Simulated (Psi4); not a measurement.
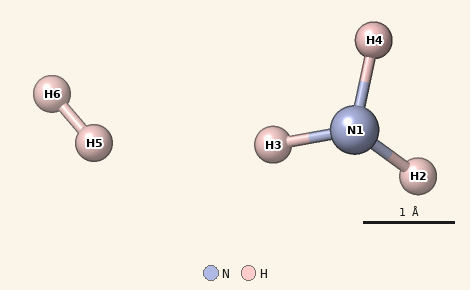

*The structure (ball-and-stick view, seen at a tilt; atoms are numbered from 1 in the order of the input).*

Bond lengths as drawn: H–H 0.75 Å and H–N 1.01 Å.

NH$_{5}$: interaction calculation (part 1 of 2)

- system: NH$_{5}$
- method: PBE/cc-pVDZ, RKS (Psi4 1.11)

Log:
```
Psi4 1.11 release

   => Loading Basis Set <=

    Name: CC-PVDZ
    Role: ORBITAL
    Keyword: BASIS

         ---------------------------------------------------------
                                   SCF
                              RKS Reference
                        1 Threads,   1525 MiB Core
         ---------------------------------------------------------

  ==> Geometry <==

    Molecular point group: c1
    Full point group: C1

    Geometry (in Bohr), charge = 0, multiplicity = 1:

       Center              X                  Y                   Z               Mass
    ------------   -----------------  -----------------  -----------------  -----------------
         N           -0.128803732711     0.458882195045     0.204203805117    14.003074004430
         H            0.929612972897    -0.567806008916     1.423681868397     1.007825032230
         H           -1.685560114863    -0.568089467835    -0.223649086948     1.007825032230
         H            0.884750874678     0.676994384445    -1.404236586567     1.007825032230

  Running in c1 symmetry.

  Rotational constants: A =      6.94608  B =      6.94413  C =      6.25425 [cm^-1]
  Rotational constants: A = 208238.20353  B = 208179.89032  C = 187497.59387 [MHz]
  Nuclear repulsion =   11.945306870429205

  Charge       = 0
  Multiplicity = 1
  Electrons    = 10
  Nalpha       = 5
  Nbeta        = 5

  ==> Algorithm <==

  SCF Algorithm Type is DF.
  DIIS enabled.
  MOM disabled.
  Fractional occupation disabled.
  Guess Type is SAD.
  Energy threshold   = 1.00e-06
  Density threshold  = 1.00e-06
  Integral threshold = 1.00e-12

  ==> Primary Basis <==

  Basis Set: CC-PVDZ
    Blend: CC-PVDZ
    Number of shells: 15
    Number of basis functions: 29
    Number of Cartesian functions: 30
    Spherical Harmonics?: true
    Max angular momentum: 2

  ==> DFT Potential <==

   => LibXC <=

    Version 7.1.2

   => Composite Functional: PBE <=

    PBE GGA Exchange-Correlation Functional

    Deriv               =              1
    GGA                 =           TRUE
    Meta                =          FALSE

    Exchange Hybrid     =          FALSE
    MP2 Hybrid          =          FALSE

   => Exchange Functionals <=

    1.0000     XC_GGA_X_PBE

   => Correlation Functionals <=

    1.0000     XC_GGA_C_PBE

   => LibXC Density Thresholds  <==

    XC_GGA_C_PBE:  1.00E-12
    XC_GGA_X_PBE:  1.00E-15

   => Molecular Quadrature <=

    Radial Scheme          =       TREUTLER
    Pruning Scheme         =           NONE
    Nuclear Scheme         =       TREUTLER

    Blocking Scheme        =         OCTREE
    BS radius alpha        =              1
    Pruning alpha          =              1
    Radial Points          =             75
    Spherical Points       =            302
    Total Points           =          87916
    Total Blocks           =            703
    Max Points             =            256
    Max Functions          =             29
    Weights Tolerance      =       1.00E-15

   => Loading Basis Set <=

    Name: (CC-PVDZ AUX)
    Role: JKFIT
    Keyword: DF_BASIS_SCF

  ==> Integral Setup <==

  DFHelper Memory: AOs need 0.001 GiB; user supplied 1.044 GiB.
  SCF_SUBTYPE=INCORE selected. In-core MEM_DF algorithm will be used.
  Using in-core AOs.

  ==> MemDFJK: Density-Fitted J/K Matrices <==

    J tasked:                   Yes
    K tasked:                    No
    wK tasked:                   No
    Memory [MiB]:              1068
    Algorithm:                 Core
    Schwarz Cutoff:           1E-12
    Mask sparsity (%):       0.0000
    Fitting Condition:        1E-10

   => Auxiliary Basis Set <=

  Basis Set: (CC-PVDZ AUX)
    Blend: CC-PVDZ-JKFIT
    Number of shells: 51
    Number of basis functions: 139
    Number of Cartesian functions: 156
    Spherical Harmonics?: true
    Max angular momentum: 3

  Cached 100.0% of DFT collocation blocks in 0.074 [GiB].

  Minimum eigenvalue in the overlap matrix is 2.9737403230E-02.
  Reciprocal condition number of the overlap matrix is 6.7696524902E-03.
    Using symmetric orthogonalization.

  ==> Pre-Iterations <==

  SCF Guess: Superposition of Atomic Densities via on-the-fly atomic UHF (no occupation information).

   -------------------------
    Irrep   Nso     Nmo
   -------------------------
     A         29      29
   -------------------------
    Total      29      29
   -------------------------

  ==> Iterations <==

                           Total Energy        Delta E     RMS |[F,P]|

   @DF-RKS iter SAD:   -56.15822796748828   -5.61582e+01   0.00000e+00
   @DF-RKS iter   1:   -56.21507142146009   -5.68435e-02   2.69660e-02 ADIIS/DIIS
   @DF-RKS iter   2:   -55.76295995726787    4.52111e-01   4.01029e-02 ADIIS/DIIS
   @DF-RKS iter   3:   -56.47449711945308   -7.11537e-01   2.29607e-03 ADIIS/DIIS
   @DF-RKS iter   4:   -56.47611981501241   -1.62270e-03   1.59778e-04 ADIIS/DIIS
   @DF-RKS iter   5:   -56.47612861584850   -8.80084e-06   3.80013e-05 DIIS
   @DF-RKS iter   6:   -56.47612913139378   -5.15545e-07   2.69600e-06 DIIS
   @DF-RKS iter   7:   -56.47612913408572   -2.69194e-09   1.25777e-07 DIIS
  Energy and wave function converged.

  ==> Post-Iterations <==

   Electrons on quadrature grid:
      Ntotal   =   10.0000043457 ; deviation = 4.346e-06

    Orbital Energies [Eh]
    ---------------------

    Doubly Occupied:

       1A    -13.959427     2A     -0.759654     3A     -0.398448
       4A     -0.398346     5A     -0.193231

    Virtual:

       6A      0.042631     7A      0.122311     8A      0.122326
       9A      0.481552    10A      0.481714    11A      0.590979
      12A      0.705784    13A      0.781090    14A      0.781094
      15A      1.030651    16A      1.030845    17A      1.105508
      18A      1.431043    19A      1.602506    20A      1.631626
      21A      1.631747    22A      1.925150    23A      1.925355
      24A      2.146879    25A      2.431261    26A      2.431359
      27A      2.560456    28A      2.857656    29A      2.857830

    Final Occupation by Irrep:
              A
    DOCC [     5 ]
    NA   [     5 ]
    NB   [     5 ]

  @DF-RKS Final Energy:   -56.47612913408572

   => Energetics <=

    Nuclear Repulsion Energy =             11.9453068704292047
    One-Electron Energy =                 -99.7326837593956128
    Two-Electron Energy =                  39.2803247610154429
    DFT Exchange-Correlation Energy =      -7.9690770061347598
    Empirical Dispersion Energy =           0.0000000000000000
    VV10 Nonlocal Energy =                  0.0000000000000000
    Total Energy =                        -56.4761291340857241

Computation Completed

Properties will be evaluated at   0.000000,   0.000000,   0.000000 [a0]

Properties computed using the SCF density matrix

 Multipole Moments:

 ------------------------------------------------------------------------------------
     Multipole            Electronic (a.u.)      Nuclear  (a.u.)        Total (a.u.)
 ------------------------------------------------------------------------------------

 L = 1.  Multiply by 2.5417464519 to convert [e a0] to [Debye]
 Dipole X            :          0.9207528           -0.7728224            0.1479304
 Dipole Y            :         -3.2808412            2.7532743           -0.5275669
 Dipole Z            :         -1.4598772            1.2252228           -0.2346543
 Magnitude           :                                                    0.5960477

 ------------------------------------------------------------------------------------

	total time  =          2 seconds =       0.03 minutes

    Psi4 run time: 0:00:02.02

    -----------------------------------------------------------------------
                               Psi4 1.11 release

    h
    h
    h

    -----------------------------------------------------------------------

    Memory:     1.5 GiB
    Threads:    1
                ecpint, einsums, f̶o̶r̶t̶e̶, gauxc, gcp, g̶d̶m̶a̶, geometric, g̶p̶u̶_̶d̶f̶c̶c̶,
                i̶n̶t̶e̶g̶r̶a̶t̶o̶r̶x̶x̶, i̶p̶i̶, libefp, m̶d̶i̶, m̶p̶2̶d̶, m̶r̶c̶c̶, ooo,
                o̶p̶e̶n̶f̶e̶r̶m̶i̶o̶n̶p̶s̶i̶4̶, pcmsolver, p̶s̶i̶4̶f̶o̶c̶k̶c̶i̶, p̶s̶i̶x̶a̶s̶,
                p̶y̶e̶i̶n̶s̶u̶m̶s̶, r̶e̶s̶p̶, s̶i̶m̶i̶n̶t̶, s̶n̶s̶m̶p̶2̶,
                v̶2̶r̶d̶m̶_̶c̶a̶s̶s̶c̶f̶

  ==> Geometry <==

    Molecular point group: c1
    Full point group: C1

    Geometry (in Bohr), charge = 0, multiplicity = 1:

       Center              X                  Y                   Z               Mass
    ------------   -----------------  -----------------  -----------------  -----------------
         H           -5.137692903589    -0.953536905645    -1.574633191299     1.007825032230
         H           -5.550068938686    -1.263489784742    -2.886896807339     1.007825032230

  Running in c1 symmetry.

  Rotational constants: A =    106.76224  B =      0.85382  C =      0.84704 [cm^-1]
  Rotational constants: A = 3200651.34662  B =  25596.85042  C =  25393.76662 [MHz]
  Nuclear repulsion =    0.709209053053155

  Charge       = 0
  Multiplicity = 1
  Electrons    = 2
  Nalpha       = 1
  Nbeta        = 1

  ==> Primary Basis <==

  Basis Set: CC-PVDZ
    Blend: CC-PVDZ
    Number of shells: 6
    Number of basis functions: 10
    Number of Cartesian functions: 10
    Spherical Harmonics?: true
    Max angular momentum: 1

   => Molecular Quadrature <=

    Radial Scheme          =       TREUTLER
    Pruning Scheme         =           NONE
    Nuclear Scheme         =       TREUTLER

    Blocking Scheme        =         OCTREE
    BS radius alpha        =              1
    Pruning alpha          =              1
    Radial Points          =             75
    Spherical Points       =            302
    Total Points           =          44640
    Total Blocks           =            380
    Max Points             =            251
    Max Functions          =             10
    Weights Tolerance      =       1.00E-15

  ==> Integral Setup <==

  DFHelper Memory: AOs need 0.000 GiB; user supplied 1.104 GiB.
  SCF_SUBTYPE=INCORE selected. In-core MEM_DF algorithm will be used.
  Using in-core AOs.

  ==> MemDFJK: Density-Fitted J/K Matrices <==

    J tasked:                   Yes
    K tasked:                    No
    wK tasked:                   No
    Memory [MiB]:              1130
    Algorithm:                 Core
    Schwarz Cutoff:           1E-12
    Mask sparsity (%):       0.0000
    Fitting Condition:        1E-10

   => Auxiliary Basis Set <=

  Basis Set: (CC-PVDZ AUX)
    Blend: CC-PVDZ-JKFIT
    Number of shells: 18
    Number of basis functions: 46
    Number of Cartesian functions: 50
    Spherical Harmonics?: true
    Max angular momentum: 2

  Cached 100.0% of DFT collocation blocks in 0.013 [GiB].

  Minimum eigenvalue in the overlap matrix is 4.5091182747E-02.
  Reciprocal condition number of the overlap matrix is 1.4510426046E-02.
    Using symmetric orthogonalization.

  ==> Pre-Iterations <==

  SCF Guess: Superposition of Atomic Densities via on-the-fly atomic UHF (no occupation information).

   -------------------------
    Irrep   Nso     Nmo
   -------------------------
     A         10      10
   -------------------------
    Total      10      10
   -------------------------

  ==> Iterations <==

                           Total Energy        Delta E     RMS |[F,P]|

   @DF-RKS iter SAD:    -0.94916756963735   -9.49168e-01   0.00000e+00
   @DF-RKS iter   1:    -1.15098083666615   -2.01813e-01   9.52979e-03 ADIIS/DIIS
   @DF-RKS iter   2:    -1.15918952786047   -8.20869e-03   2.96995e-03 ADIIS/DIIS
   @DF-RKS iter   3:    -1.16006603389423   -8.76506e-04   3.37603e-05 DIIS
   @DF-RKS iter   4:    -1.16006615436007   -1.20466e-07   2.71006e-07 DIIS
  Energy and wave function converged.

  ==> Post-Iterations <==

   Electrons on quadrature grid:
      Ntotal   =    1.9999999985 ; deviation = -1.467e-09

    Final Occupation by Irrep:
              A
    DOCC [     1 ]
    NA   [     1 ]
    NB   [     1 ]

  @DF-RKS Final Energy:    -1.16006615436007

   => Energetics <=

    Nuclear Repulsion Energy =              0.7092090530531554
    One-Electron Energy =                  -2.4946746928061487
    Two-Electron Energy =                   1.3138311220212939
    DFT Exchange-Correlation Energy =      -0.6884316366283669
    Empirical Dispersion Energy =           0.0000000000000000
    VV10 Nonlocal Energy =                  0.0000000000000000
    Total Energy =                         -1.1600661543600663

Computation Completed

Properties will be evaluated at   0.000000,   0.000000,   0.000000 [a0]

Properties computed using the SCF density matrix

 Multipole Moments:

 ------------------------------------------------------------------------------------
     Multipole            Electronic (a.u.)      Nuclear  (a.u.)        Total (a.u.)
 ------------------------------------------------------------------------------------

 L = 1.  Multiply by 2.5417464519 to convert [e a0] to [Debye]
 Dipole X            :         10.6877618          -10.6877618           -0.0000000
 Dipole Y            :          2.2170267           -2.2170267            0.0000000
 Dipole Z            :          4.4615300           -4.4615300           -0.0000000
 Magnitude           :                                                    0.0000000

 ------------------------------------------------------------------------------------

	total time  =          0 seconds =       0.00 minutes

    Psi4 run time: 0:00:00.40

    -----------------------------------------------------------------------
                               Psi4 1.11 release

    h
    h
    h

    -----------------------------------------------------------------------

    Memory:     1.5 GiB
    Threads:    1
                ecpint, einsums, f̶o̶r̶t̶e̶, gauxc, gcp, g̶d̶m̶a̶, geometric, g̶p̶u̶_̶d̶f̶c̶c̶,
                i̶n̶t̶e̶g̶r̶a̶t̶o̶r̶x̶x̶, i̶p̶i̶, libefp, m̶d̶i̶, m̶p̶2̶d̶, m̶r̶c̶c̶, ooo,
                o̶p̶e̶n̶f̶e̶r̶m̶i̶o̶n̶p̶s̶i̶4̶, pcmsolver, p̶s̶i̶4̶f̶o̶c̶k̶c̶i̶, p̶s̶i̶x̶a̶s̶,
                p̶y̶e̶i̶n̶s̶u̶m̶s̶, r̶e̶s̶p̶, s̶i̶m̶i̶n̶t̶, s̶n̶s̶m̶p̶2̶,
                v̶2̶r̶d̶m̶_̶c̶a̶s̶s̶c̶f̶

  ==> Geometry <==

    Molecular point group: c1
    Full point group: C1

    Geometry (in Bohr), charge = 0, multiplicity = 1:
```

Cost: the Psi4 run behind this (6 atoms in its input) took 11 s of wall time on one thread of AMD EPYC 7B13 (Zen 3). The host was shared, so the time is rough.
